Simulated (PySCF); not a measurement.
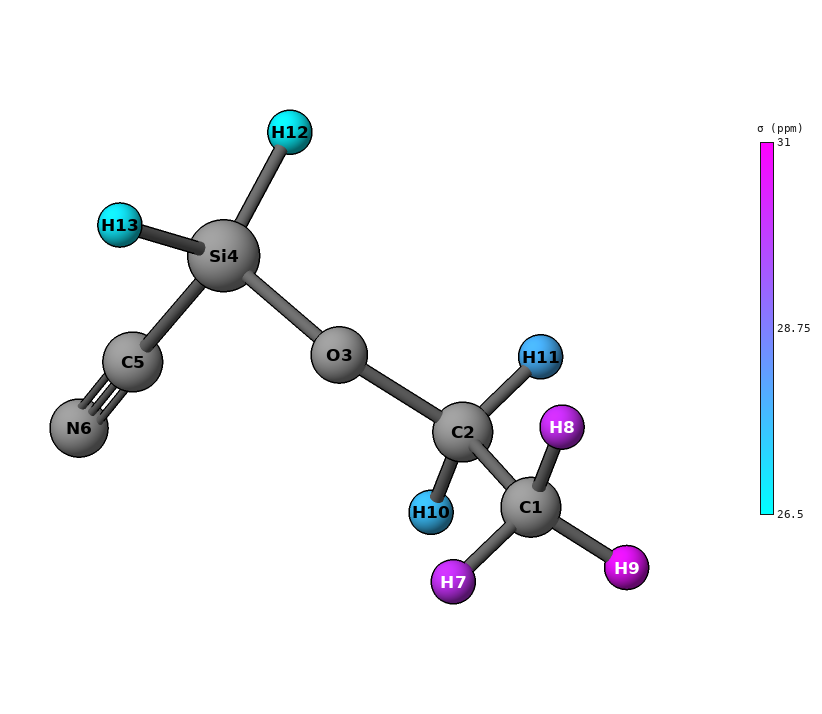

Atoms are coloured by their isotropic NMR shieldings (H only, the others grey). Geometry: an end point of a reaction path computed with GFN2-xTB. Level of theory: GIAO PBE0/pcSseg-1 NMR shielding, non-relativistic, gas phase (PySCF 2.14.0).

Which H atom is the most shielded (lowest chemical shift)?

H9 (30.65 ppm).

Which H atom is the least shielded (highest chemical shift)?

H12 (26.71 ppm).

How wide is the range of H shifts?

3.94 ppm.

List the isotropic NMR shieldings of the H atoms.

| atom | σ (ppm) |
| --- | --- |
| H7 | 30.10 |
| H8 | 30.17 |
| H9 | 30.65 |
| H10 | 27.57 |
| H11 | 27.80 |
| H12 | 26.71 |
| H13 | 26.82 |

The PBE0/pcSseg-1 NMR shielding run behind this (13 atoms in its input) took 11 s of wall time on one thread of Arm Neoverse V2, with a peak memory of 0.7 GiB. The host was shared with other jobs.
